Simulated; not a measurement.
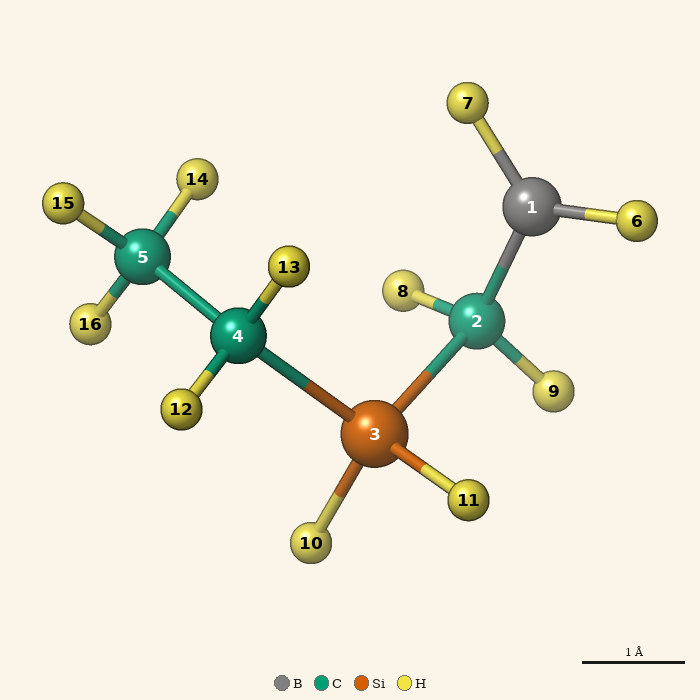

Orthographic view. Depth is shown by fading: the farther an atom, the more it takes the colour of the background. Computed geometry: PBE-D4/def2-SVP optimisation. No frequency run is at hand to confirm it as a minimum.

Write the connection table.

B1: C2, H6, H7
C2: B1, Si3, H8, H9
Si3: C2, C4, H10, H11
C4: Si3, C5, H12, H13
C5: C4, H14, H15, H16
(terminal hydrogens appear only as neighbours)

Run time: the run behind this (16 atoms in its input) took 20 s of wall time on 4 threads of Arm Neoverse V1. The host was shared, and the program was a development build.
